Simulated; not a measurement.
# H5NSi···HF···NH3: what the fields show

| atom | x (Å) | y (Å) | z (Å) |
| --- | --- | --- | --- |
| Si | -1.4250 | 0.9858 | -1.0595 |
| N | -0.6089 | -0.5358 | -0.5390 |
| H | -0.4813 | 1.7132 | -1.9457 |
| H | -1.7673 | 1.7501 | 0.1675 |
| H | -2.6873 | 0.7121 | -1.8179 |
| H | 0.7744 | 0.4303 | 0.3212 |
| F | 1.1298 | 1.2736 | 0.4472 |
| H | 0.9633 | -1.4315 | 0.9174 |
| N | 1.7125 | -1.2791 | 1.5933 |
| H | -1.2117 | -1.1463 | 0.0155 |
| H | -0.2655 | -1.0916 | -1.3245 |
| H | 2.4780 | -0.8766 | 1.0510 |
| H | 1.3889 | -0.5042 | 2.1735 |

Not at a stationary point (largest force 1.3 eV/Å).

Level of theory: UKS r2SCAN/def2-SVP.

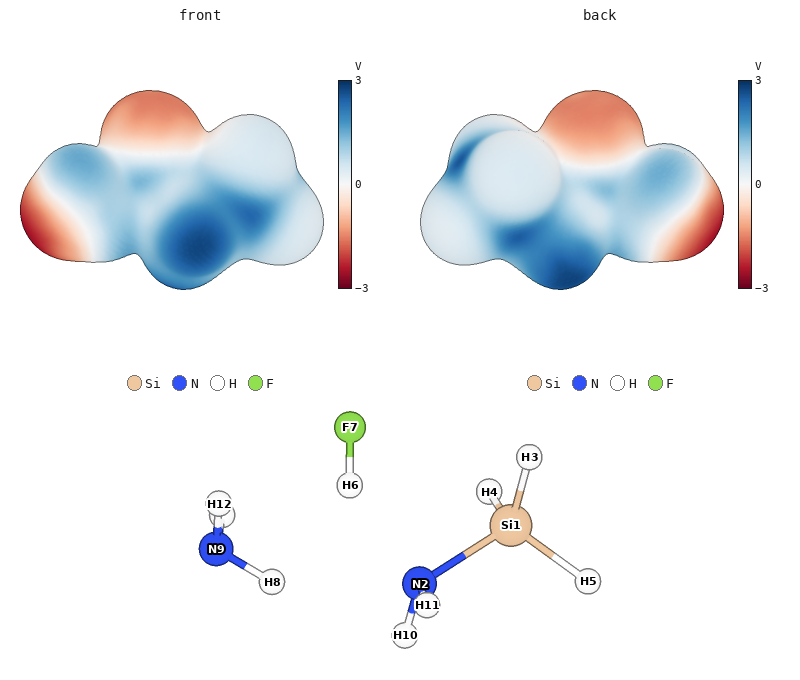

Figure 1. The electrostatic potential painted on the density surface at 0.004 e/bohr³, seen from the front and from behind; the colour scale runs from red (negative) to blue (positive). The bare structure is drawn below in the same view.

Where is the surface potential most negative and most positive?

Answer. The most negative region (about −2.5 V) lies over N9, the most positive (about +2.7 V) over H10 and H11. N9 is a likely acceptor of a hydrogen bond.

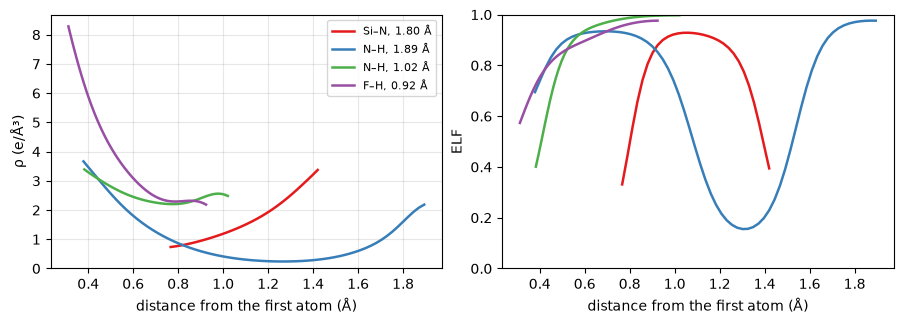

Figure 2. Total electron density and electron localisation function along straight lines between neighbouring atoms. The curves leave out the atomic cores.

What can be read from the curves?

Answer. Si–N (1.80 Å): ρ is about 0.95 e/Å³ halfway; the ELF peaks at about 0.95 between the atoms: a polar covalent bond.
N2···H6 (1.89 Å): the density falls to about 0.24 e/Å³ on the way; the ELF dips to about 0.15 between them; a closed-shell contact with the geometry of a hydrogen bond.
N–H (1.02 Å): ρ at the midpoint is about 2.8 e/Å³; the ELF climbs to about 1 towards the hydrogen, as it does in any bond to H (an ordinary covalent bond to hydrogen).
F–H (0.92 Å): ρ is about 4.7 e/Å³ halfway; the ELF climbs to about 0.95 towards the hydrogen; an ordinary covalent bond to hydrogen.

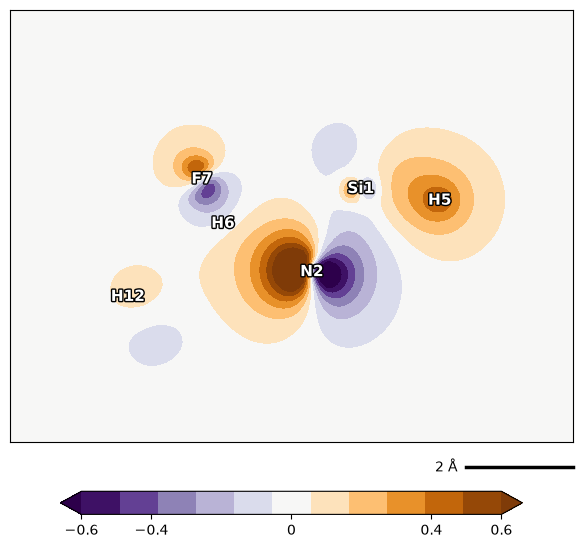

Figure 3. The HOMO−1 on the plane of atoms N2, Si1 and H5 (values in Å⁻³ᐟ²; the overall sign is arbitrary).

Describe this orbital and give its energy.

Answer. Its weight (Hirshfeld) is mainly on N2 (about 55 %), Si1 (about 10 %) and H5 (about 10 %). Its energy is −7.34 eV.

Time and hardware: the r2SCAN/def2-SVP relaxation behind this (13 atoms in its input) took 78 s of wall time on 4 threads of Arm Neoverse N1, with a peak memory of 0.23 GiB. Launch command: `dft run input.yaml --threads 4 --pin off --max-ram 5120MiB --backend cpu --events-out ev --progress --plain --runs-dir out`. The host was shared, so the time is rough. The program was a development build.
